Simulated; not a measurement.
# Band gap in an electric field: Ga₂S₂ bilayer, AA'

Runs of a Ga₂S₂ bilayer, AA', by PBE; each point is a run of its own.

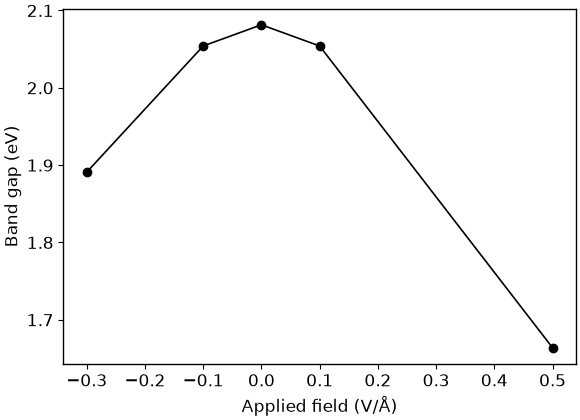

Without a field the gap is 2.08 eV; at 0.5 V/Å it is 1.66 eV.

Unless a measurement is named, the values are calculated.

Measured cost of this study's runs, whether or not they are used above (PBE-D3(BJ), GaS, 8 atoms, k-mesh 18×18×1, cutoff 420 eV), all on 4 threads of AMD EPYC 9R45 (Zen 5), shared host:

| run | runs | wall time |
| --- | --- | --- |
| SCF, bands and DOS | 2 | 18 to 20 s each |
| SCF and bands | 3 | 8.7 to 9.3 s each |
